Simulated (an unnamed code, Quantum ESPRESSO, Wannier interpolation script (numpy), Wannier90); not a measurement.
# 2H YF2 monolayer: intrinsic Hall effects

How large a transverse current does the Berry curvature of 2H YF2 monolayer drive, and how does it follow the filling?

Calculated with the unnamed code; PBE, plane waves, spinors with spin–orbit coupling; Wannier interpolation.

**1. Set-up**

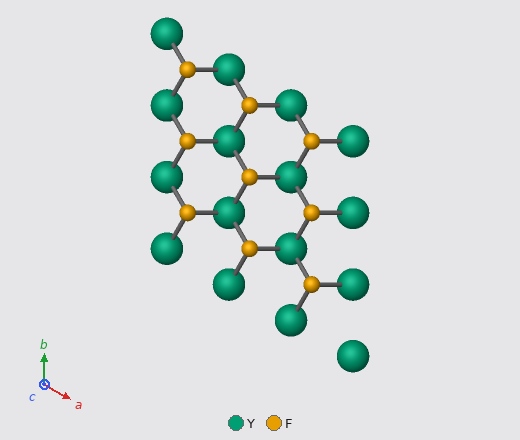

The starting structure, seen from above (yttrium teal, fluorine orange). 3×3×1 cells are drawn. Bonds to atoms that aren't drawn are left out. Some periodic images of atoms are drawn too.

The cell holds 3 atoms: 1 Y and 2 F. Its edges and angles: a = 3.147 Å, b = 3.147 Å, c = 16.200 Å, α = 90.0°, β = 90.0°, γ = 120.0°. own sheet built from covalent radii, 13 A of vacuum; start for a relaxation. Vacuum lies along c.

Coordinates:

```cif
data_structure
_symmetry_space_group_name_H-M 'P 1'
_symmetry_Int_Tables_number 1
_cell_length_a 3.1468
_cell_length_b 3.1468
_cell_length_c 16.2000
_cell_angle_alpha 90.000
_cell_angle_beta 90.000
_cell_angle_gamma 120.000
_cell_volume 138.92
loop_
_atom_site_label
_atom_site_type_symbol
_atom_site_fract_x
_atom_site_fract_y
_atom_site_fract_z
_atom_site_occupancy
Y1 Y 0.00000 0.00000 0.50000 1
F2 F 0.33333 0.66667 0.59874 1
F3 F 0.33333 0.66667 0.40126 1
```

 

**2. Coarse relaxation**

The built sheet is only a guess, so atoms and in-plane cell are relaxed first, cheaply: no spin–orbit coupling and a coarse mesh. The height of the cell is held.

input.yaml

```yaml
crystal:
  lattice:
    - [3.14678, 0.0, 0.0]
    - [-1.57339, 2.725191, 0.0]
    - [0.0, 0.0, 16.2]
  atoms:
    - { symbol: "Y", position: [0.0, 0.0, 0.5], spin: 1.0 }
    - { symbol: F, position: [0.33333333, 0.66666667, 0.59873771] }
    - { symbol: F, position: [0.33333333, 0.66666667, 0.40126229] }
magnetization:
  spin_polarized: true
kpoints:
  mp_grid: { grid: [6, 6, 1] }
scf:
  occupations: { method: fermi_dirac, width: 0.05 }
  max_iter: 100
  lower_state_search: "off"
hamiltonian:
  xc: pbe
  pseudopotentials: { kind: paw, paw: { folder: soft_1 } }
relax:
  adjacent_minimum: "off"
  f_tol: 0.05
  max_steps: 40
  cell: { fix: [c, alpha, beta] }
```

Launch:

```console
dft run input.yaml --threads 4 --pin off --max-ram 10240MiB --backend cpu --events-out ev --progress --plain --runs-dir out
```

Numbers of over 12 decimals in the logs are rounded to 6 here.

Log:

```text
Engine: dft, aarch64-unknown-linux-gnu
Pseudopotentials: kind: paw
Pseudopotential: Y, paw, valence charge 11, recommended cutoff 420 eV (normal), soft_1/Y.paw
Pseudopotential: F, paw, valence charge 7, recommended cutoff 420 eV (normal), soft_1/F.paw
Functional definition: PBE
  parameter kappa = 0.804
  parameter beta = 0.066725
[...]
cell:  # Å, volume = 163.0030 Å³
    - [3.408591, 0, 0.0]
    - [-1.704296, 2.951927, 0.0]
    - [0.0, 0.0, 16.2]
  atoms:
    - { symbol: Y, position: [3.7007434429898743e-17, 3.289549685743081e-17, 0.5] }
    - { symbol: F, position: [0.333333, 0.666667, 0.580307] }
    - { symbol: F, position: [0.333333, 0.666667, 0.419693] }
[key lines of the parts left out:]
SCF converged after 6 iterations
Magnetization: 1.0000 μB (13.0000 up, 12.0000 down)
Free energy (F): -5469.687804 eV
Fermi energy:    0.378173 eV
P = ⅓ Tr σ = 0.0017 GPa (0.017 kbar)
```

The job ended after 6.3 s (4 threads of Arm Neoverse V2, shared host; peak memory 0.39 GiB).

Step by step:

```
step  energy less that of the first step (eV)  largest force component (eV/Å)  pressure (GPa)  volume (Å³)
   1                                   0.0000                          1.9492           -0.21       138.92
   2                                  -0.5972                          0.4151            1.84       144.76
   3                                  -0.7882                          0.0292            0.19       158.91
   4                                  -0.7889                          0.0075           -0.08       160.24
  5*                                  -0.8290                          0.0038            0.34       160.24
   6                                  -0.8320                          0.0104            0.07       162.52
   7                                  -0.8318                          0.0024            0.00       163.00
  8*                                  -0.8335                          0.0022            0.00       163.00
```

Relaxation steps marked * repeat the geometry before them on a plane-wave basis chosen anew for their cell, so energy and pressure can jump there.

Forces are held to the 12 operations that the run works with; a distortion that breaks them can't arise in this run.

```
cell as run  before  after  change
      a (Å)   3.147  3.409  +8.3 %
      b (Å)   3.147  3.409  +8.3 %
```

The atoms that moved most (Å, along periodic axes as changes of fractional coordinates times the final cell, across vacuum about the mean position):

```
atom     dx     dy      dz  length
  F3  0.000  0.000   0.299   0.299
  F2  0.000  0.000  -0.299   0.299
```

Final coordinates:

```
Y F
1.0
     3.40859    0.00000    0.00000
    -1.70430    2.95193    0.00000
     0.00000    0.00000   16.20000
Y F
1 2
Cartesian
  0.0000 0.0000 8.1000
  0.0000 1.9680 9.4010
  0.0000 1.9680 6.7990
```

**3. Relaxation**

A finer mesh and a tighter force limit carry the relaxation on; a new start also renews the basis for the changed cell.

input.yaml, the sections that differ from step 2:

```yaml
crystal:
  lattice:
    - [3.408591411, 0.0, 0.0]
    - [-1.7042957055, 2.9519267531, 0.0]
    - [0.0, 0.0, 16.2]
  atoms:
    - { symbol: "Y", position: [0.0, 0.0, 0.5], spin: 1.0 }
    - { symbol: F, position: [0.3333333333, 0.6666666667, 0.5803073375] }
    - { symbol: F, position: [0.3333333333, 0.6666666667, 0.4196926625] }
kpoints:
  mp_grid: { grid: [8, 8, 1] }
relax:
  adjacent_minimum: "off"
  f_tol: 0.01
  max_steps: 60
  cell: { fix: [c, alpha, beta] }
# magnetization, scf, hamiltonian: as in step 2
```

Log:

```text
[...]
Crystal: 3 atoms, lattice volume = 163.003 Å³
Basis set: ecut = 420 eV, 3187 PW (Γ), exchange–correlation on 48×48×240 points (8 copies of the dense FFT grid, shifted against one another)
Bands: 17, of which v1, the nominal top of the filled ones, is band 13 counted from 1 (12 counted from 0)
Symmetry: 12 space group operations
[...]
--- Relaxed structure (1 steps of the walk, 1 accepted, 1 SCFs on fresh bases) ---
[...]
cell:  # Å, volume = 163.0030 Å³
    - [3.408591, 0.0, 0.0]
    - [-1.704296, 2.951927, 0.0]
    - [0.0, 0.0, 16.2]
  atoms:
    - { symbol: Y, position: [0.0, -2.8783559898885975e-17, 0.500000] }
    - { symbol: F, position: [0.333333, 0.666667, 0.580307] }
    - { symbol: F, position: [0.333333, 0.666667, 0.419693] }
[key lines of the parts left out:]
SCF converged after 5 iterations
Magnetization: 1.0000 μB (13.0000 up, 12.0000 down)
Free energy (F): -5469.688013 eV
Fermi energy:    0.386879 eV
P = ⅓ Tr σ = 0.0011 GPa (0.011 kbar)
```

Elapsed: 2.4 s, on 4 threads; peak memory 0.4 GiB.

Little changed from the start: no atom moved by 0.005 Å and no cell edge by 0.1 %.

The relaxations use PAW potentials, the runs below norm-conserving ones.

**4. Self-consistent run**

Without spin–orbit coupling the anomalous Hall conductivity of a collinear magnet vanishes, so the run uses two-component states. It also sets the energy scale for the windows of the Wannier step. With the coupling on, the direction of the moments lowers the symmetry and decides which components may be finite. A path through the zone is solved too, as a test for the model.

Starting order: parallel moments, majority spin along (0.00, 0.00, 1.00).

input.yaml

```yaml
crystal:
  lattice:
    - [3.408591411, 0.0, 0.0]
    - [-1.7042957055, 2.9519267531, 0.0]
    - [0.0, 0.0, 16.2]
  atoms:
    - { symbol: "Y", position: [0.0, 0.0, 0.5], spin: 1.0, spin_axis: [0.0, 0.0, 1.0] }
    - { symbol: F, position: [0.3333333333, 0.6666666667, 0.5803073375] }
    - { symbol: F, position: [0.3333333333, 0.6666666667, 0.4196926625] }
kpoints:
  mp_grid: { grid: [7, 7, 1] }
  band_path:
    path:
      - [0.0, 0.0, 0.0]
      - [0.5, 0.0, 0.0]
      - [0.3333333333, 0.3333333333, 0.0]
      - [0.0, 0.0, 0.0]
    npoints: 15
scf:
  occupations: { method: fermi_dirac, width: 0.05 }
  n_extra_bands: 13
  max_iter: 120
  lower_state_search: "off"
hamiltonian:
  xc: pbe
  pseudopotentials: { kind: nc_fr }
magnetization:
  noncollinear: true
  spin_orbit: true
basis:
  ecutwfc: 910.0
output:
  write_bands: true
  eigenvalues: true
checkpoint:
  write: ck
```

Log:

```text
Warning: basis.ecutwfc = 910 eV is below the records' recommended 1142.878222 eV, and the density's cutoff is lower with it unless basis.ecutrho_ratio is high enough to keep the records' density cutoff: compare with a run at a higher cutoff
[...]
Crystal: 3 atoms, lattice volume = 163.003 Å³
Basis set: ecut = 910 eV, 10225 PW (Γ)
Bands: 38, of which v1, the nominal top of the filled ones, is band 25 counted from 1 (24 counted from 0)
Symmetry: 6 space group operations + 6 with time reversal
[...]
k-points: 12 of 49 (time reversal used)
Projection manifold: j_resolved (fully-relativistic pseudo-atomic orbitals)
[...]
Starting moments: Σ|m| = 1 μB on 1 of 3 sites
[...]
SCF iter   1: F=—  HF=-2458.041172 eV  |F-HF|=—  |Δ(HF+E_count)|=         —  Δρ=5.26e-2  dr2=4.52e0  dr2_m=2.07e-1  ethr=3.10e-3  |M|=8.23e-1 ∫|m|=8.23e-1 μB  |m|>n=1.8e-1 m-floor=1.8e-1 τ_xc=0.0e0 mc-row=1.8e-1  β_m=0.30  ⟨swp⟩=8.6  Hψ=2731  notcnv=0  defer=39
[...]
SCF iter  13: F=-2457.000044 eV  HF=-2457.000044 eV  |F-HF|=1.79e-10  |Δ(HF+E_count)|=   1.05e-8  Δρ=9.43e-7  dr2=3.52e-10  dr2_m=3.32e-10  ethr=6.55e-12  |M|=1.00e0 ∫|m|=1.00e0 μB  |m|>n=9.4e-3 m-floor=9.4e-3 τ_xc=3.4e-3 mc-row=9.4e-3 uncertified=2224  ⟨swp⟩=2.2  Hψ=1592  notcnv=0
SCF 1 converged in 13 iterations: F = -2457.000044 eV  dr2 = 3.52e-10
NSCF: frozen V_eff on 46 k-points
SCF converged after 13 iterations
Magnetization: |M| = 0.9999 μB,  M = (-0.0000, +0.0000, +0.9999) μB
Absolute magnetization: 1.0014 μB (∫|m|)
  site 0: m = (-0.0000, +0.0000, +0.2619) μB, |m| = 0.2619 μB  (R = 0.97 Å)
  site 1: m = (-0.0000, -0.0000, +0.0373) μB, |m| = 0.0373 μB  (R = 0.97 Å)
  site 2: m = (-0.0000, -0.0000, +0.0373) μB, |m| = 0.0373 μB  (R = 0.97 Å)
Free energy (F): -2457.000044 eV
[...]
Internal energy: -2457.000043 eV  (E = F + TS)
E sigma→0 (E₀):  -2457.000044 eV
Entropy (-TS):   -0.000001 eV (-0.000 meV/atom)
Fermi energy:    0.412537 eV
[...]
--- Band table (eV; the first three rows and the last of 12) ---
  k-point 0: bands = [... 21 lower, -6.6004, -6.0103, -5.9594, -0.5959, 0.9262, 1.6858, 1.9996, 2.3662, ... 9 higher]
  k-point 1: bands = [... 21 lower, -6.6755, -5.9765, -5.9233, -0.3624, 1.2824, 1.7946, 2.0169, 2.6488, ... 9 higher]
  k-point 2: bands = [... 21 lower, -6.6317, -5.9714, -5.9160, -0.3214, 1.2150, 2.5076, 2.6116, 2.8426, ... 9 higher]
  k-point 11: bands = [... 21 lower, -6.5283, -6.0388, -5.9846, -0.1994, 1.4266, 2.6921, 3.1189, 3.2573, ... 9 higher]
```

Wall time 45 s (4 threads); peak memory 1.6 GiB.

Read from the output:

- Fermi energy: 0.4125 eV
- gap, the smaller of mesh and path: 1.106 eV
- magnetization: 0.9999 μB

Spin moment about the atom, smooth weight 0.5 Å wide by atom:

```
atom  x (μB)  y (μB)  z (μB)   size
  Y1   0.000   0.000   0.356  0.356
  F2   0.000   0.000   0.092  0.092
  F3   0.000   0.000   0.092  0.092
```

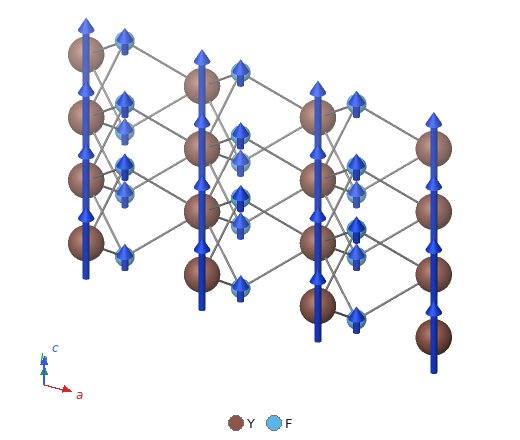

Spin moment about the atom, smooth weight 0.5 Å wide as arrows, the longest 0.356 μB. Each arrow also spans its atom, so small moments look longer than they are. Bonds to atoms that aren't drawn are left out. 3×3×1 cells are drawn. Some periodic images of atoms are drawn too.

The run ends ferromagnetic, in the typed pattern.

The cutoff lies under the one recommended for these potentials, to save time; total energies need not be converged at it.

**5. Topological invariants**

The run restarts from the converged density, follows the filled states over planes of the zone, and reads parities where the symmetry of the state allows it.

input.yaml, the sections that differ from step 4:

```yaml
kpoints:
  mp_grid: { grid: [7, 7, 1] }
checkpoint:
  read: ck
output:
  topological_invariants: true
# crystal, scf, hamiltonian, magnetization, basis: as in step 4
```

Log:

```text
[...]
Crystal: 3 atoms, lattice volume = 163.003 Å³
Basis set: ecut = 910 eV, 10225 PW (Γ)
Bands: 38, of which v1, the nominal top of the filled ones, is band 25 counted from 1 (24 counted from 0)
Symmetry: 6 space group operations + 6 with time reversal
[...]
k-points: 12 of 49 (time reversal used)
[...]
the run has no time-reversal symmetry; each plane has a Chern number C
  bands 25 and 26 are separated throughout the plane, as estimated from the states at the SCF's k-points
  smallest direct gap kept (no minimum is searched for): 1.4614 eV, known to 1.1e-3 eV, at k = (0.5000, 0.9948, 0.0000) in reciprocal vectors
  plane       C
  k3 = 0      0
[key lines of the parts left out:]
Converged-ψ floor refinement (derivative, response, wavefunction or occupation consumer): ⟨swp⟩=10.1  Hψ=2475  notcnv=0
SCF converged after 2 iterations
Magnetization: |M| = 0.9999 μB,  M = (-0.0000, -0.0000, +0.9999) μB
Free energy (F): -2457.000044 eV
Fermi energy:    0.412494 eV
```

Run time: 43 s. Hardware: 4 threads; peak memory 1.5 GiB; 2.7 min of CPU time.

Planes of the zone:

```
normal   place          result
    b3  centre  Chern number 0
```

All planes carry Chern number 0, so the filled bands give no quantised Hall current.

(Continued in part 2 of 2.)

[Logs and program files are shortened in this print: banners, set-up blocks, solver, clock and traceback lines can be left out without a mark of their own.]

[Logs are printed without paths, hosts, clocks, repeated set-up lines and the standing remarks that a program may print on its own settings, such as how far it seeks lower states.]

[Hosts, paths, dates, database ids (printed as entryN), source tags and the programs' standing remarks are cut or masked in the printed files.]

[Where a cell is said to come from a database of computed structures, the database is the Materials Project.]

[Lattice constants of own cells that a recipe calls measured were typed without a cited source.]

[This study's Quantum ESPRESSO runs used version 7.5.]
